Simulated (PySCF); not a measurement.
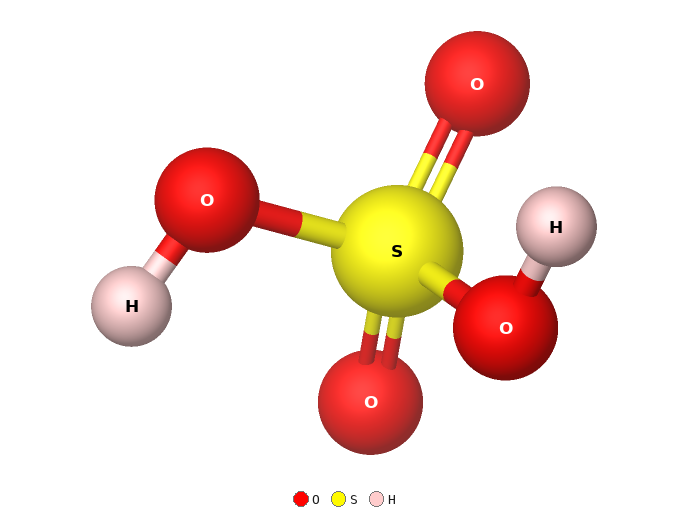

The geometry was computed by an optimisation with PBE0-D3(BJ)/def2-SVP. No frequency run is at hand to confirm it as a minimum. Properties computed with PBE0-D3(BJ)/def2-SVP, gas phase (PySCF 2.14.0).

### Estimate the rotational constants.

4.995, 4.895, 4.713 GHz.

Run time: the PBE0-D3(BJ)/def2-SVP geometry optimisation behind this took 24 s (wall time) on one thread of Intel Xeon Platinum 8375C. Shared host.
